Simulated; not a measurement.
## Two runs on CH₆AlNO

System: CH₆AlNO, SMILES [CH3][Al]([NH2])[OH].
Method of run 1: RKS PBE-D4/def2-TZVPP.

The geometry comes from this level: PBE0-D4/def2-TZVP. Text and figures count atoms from 1; the logs count them from 0 in places.

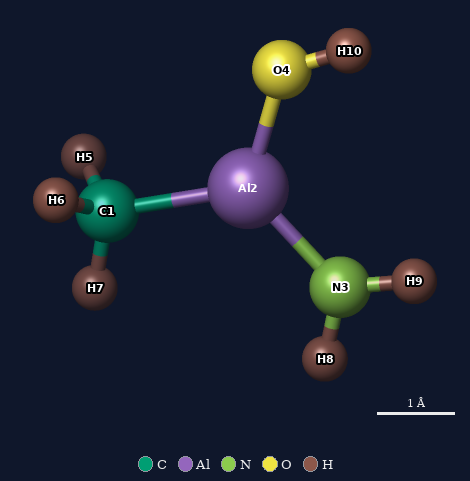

Figure 1. The structure (ball-and-stick view, seen at a tilt; atoms are numbered from 1 in the order of the input). Sticks mark near contacts.

Input file, run 1:
```yaml
crystal:
  periodic: [false, false, false]
  atoms:
    - {symbol: C, position_ang: [-1.256264, 1.059351, -0.079900]}
    - {symbol: Al, position_ang: [0.360053, -0.011776, -0.153932]}
    - {symbol: N, position_ang: [0.497477, -1.553413, 0.706759]}
    - {symbol: O, position_ang: [1.665826, 0.571508, -1.074407]}
    - {symbol: H, position_ang: [-1.627816, 1.276864, -1.085262]}
    - {symbol: H, position_ang: [-1.064748, 2.023639, 0.399944]}
    - {symbol: H, position_ang: [-2.058001, 0.565591, 0.474656]}
    - {symbol: H, position_ang: [-0.239849, -1.950770, 1.265797]}
    - {symbol: H, position_ang: [1.301333, -2.159042, 0.719485]}
    - {symbol: H, position_ang: [2.504890, 0.126749, -1.170141]}
basis:
  gaussian: {orbitals: def2-TZVPP}
hamiltonian: {xc: pbe, dispersion: d4}
output: {forces: true, orbitals: {seedname: orbitals}}
```

Hardware: 2 CPU threads, shared host.

Output (run 1):
```
Functional definition: PBE
  parameter kappa = 0.804
  parameter beta = 0.06672455060314922
  exchange = pbe_x(kappa = kappa, mu = beta*pi^2/3)
  correlation = pbe_c(beta = beta)
1109 factors; their error is unknown
mean field evaluation 1: about -11239.2152 eV, gradient 1.2e2 eV
mean field evaluation 2: about -11170.4837 eV, gradient 1.9e2 eV
mean field evaluation 4: about -11263.5040 eV, gradient 2.4e1 eV
mean field evaluation 8: about -11264.6994 eV, gradient 2.3e-1 eV
mean field evaluation 16: about -11264.6911 eV, gradient 4.8e-4 eV
mean field -11264.69107630 eV, -413.9697615721 hartree, gradient 3.0e-5 eV, S^2 0.000000; 0 other end points of the search recorded, 0 dependent functions left out
the calculation of the forces begins
reference -11264.69112036 eV, -413.9697631914 hartree; 20, 20 occupied and 199, 199 virtual orbitals, 1109 factors
Total energy: -11264.84325309 eV, -413.9753539661 hartree
Atom 0 at    -1.256264     1.059351    -0.079900 Å, force     0.052798    -0.031853    -0.005381 eV/Å
Atom 1 at     0.360053    -0.011776    -0.153932 Å, force    -0.180085     0.017270     0.072397 eV/Å
Atom 2 at     0.497477    -1.553413     0.706759 Å, force    -0.019426     0.109146    -0.057721 eV/Å
Atom 3 at     1.665826     0.571508    -1.074407 Å, force    -0.104271     0.363083    -0.173252 eV/Å
Atom 4 at    -1.627816     1.276864    -1.085262 Å, force    -0.075050     0.042443    -0.184643 eV/Å
Atom 5 at    -1.064748     2.023639     0.399944 Å, force     0.031855     0.179288     0.088034 eV/Å
Atom 6 at    -2.058001     0.565591     0.474656 Å, force    -0.148637    -0.089792     0.100853 eV/Å
Atom 7 at    -0.239849    -1.950770     1.265797 Å, force    -0.244273    -0.157146     0.200498 eV/Å
Atom 8 at     1.301333    -2.159042     0.719485 Å, force     0.271448    -0.225736     0.016071 eV/Å
Atom 9 at     2.504890     0.126749    -1.170141 Å, force     0.415641    -0.206702    -0.056857 eV/Å
Dipole moment:     0.067918    -0.322123     0.164535 e Å
```

For run 2 the input was changed thus:
```diff
-hamiltonian: {xc: pbe, dispersion: d4}
+hamiltonian: {xc: {name: B3LYP}, dispersion: d4}
```

What does this change do to the results?

The total energies belong to different models, so their difference says nothing on which is more stable or more accurate. The largest force goes from 0.468 to 0.083 eV/Å. The HOMO goes from −5.84 to −7.02 eV. The LUMO goes from −0.66 to −0.19 eV. The dipole moment goes from 1.77 to 1.82 D.

Output (run 2):
```
Functional definition: B3LYP
  parameter a0 = 0.2
  parameter ax = 0.72
  parameter ac = 0.81
  exchange = (1 - a0 - ax)*slater_x + ax*b88_x + a0*exact_x
  correlation = (1 - ac)*vwn_rpa_c + ac*lyp_c
1133 factors; their error is unknown
mean field evaluation 1: about -11255.1265 eV, gradient 1.0e2 eV
mean field evaluation 2: about -11225.0445 eV, gradient 1.5e2 eV
mean field evaluation 4: about -11274.7407 eV, gradient 1.1e1 eV
mean field evaluation 8: about -11275.0021 eV, gradient 3.3e-1 eV
mean field evaluation 16: about -11275.0022 eV, gradient 1.1e-5 eV
mean field -11275.00220709 eV, -414.3486886395 hartree, gradient 1.1e-5 eV, S^2 0.000000; 0 other end points of the search recorded, 0 dependent functions left out
the calculation of the forces begins
reference -11275.00247467 eV, -414.3486984728 hartree; 20, 20 occupied and 199, 199 virtual orbitals, 1133 factors
Total energy: -11275.24651336 eV, -414.3576667295 hartree
Atom 0 at    -1.256264     1.059351    -0.079900 Å, force    -0.067092     0.048713    -0.001220 eV/Å
Atom 1 at     0.360053    -0.011776    -0.153932 Å, force    -0.045957     0.004126     0.022056 eV/Å
Atom 2 at     0.497477    -1.553413     0.706759 Å, force    -0.005277    -0.003808     0.004261 eV/Å
Atom 3 at     1.665826     0.571508    -1.074407 Å, force     0.036063     0.013374    -0.022668 eV/Å
Atom 4 at    -1.627816     1.276864    -1.085262 Å, force     0.004233    -0.004326     0.047601 eV/Å
Atom 5 at    -1.064748     2.023639     0.399944 Å, force    -0.017833    -0.038750    -0.021167 eV/Å
Atom 6 at    -2.058001     0.565591     0.474656 Å, force     0.028062     0.030487    -0.026864 eV/Å
Atom 7 at    -0.239849    -1.950770     1.265797 Å, force     0.005502    -0.029900     0.015491 eV/Å
Atom 8 at     1.301333    -2.159042     0.719485 Å, force     0.001093    -0.028763     0.015752 eV/Å
Atom 9 at     2.504890     0.126749    -1.170141 Å, force     0.061206     0.008846    -0.033242 eV/Å
Dipole moment:     0.073085    -0.332576     0.168372 e Å
```

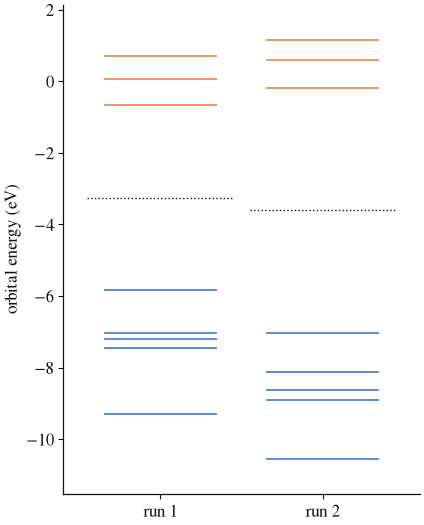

Figure 2. The five highest filled and three lowest empty orbital energies of the two runs; the dotted lines part filled from empty levels. The HOMO–LUMO gap is 5.18 eV in run 1 and 6.83 eV in run 2.

The two runs side by side:

| quantity | run 1 | run 2 |
| --- | --- | --- |
| outcome | converged | converged |
| total energy (hartree) | −413.975354 | −414.357667 |
| HOMO (eV) | −5.84 | −7.02 |
| LUMO (eV) | −0.66 | −0.19 |
| dipole moment (D) | 1.77 | 1.82 |
| largest force (eV/Å) | 0.468 | 0.083 |
| basis functions | 219 | 219 |
| wall time (shared host) | 2.7 s | 4.2 s |
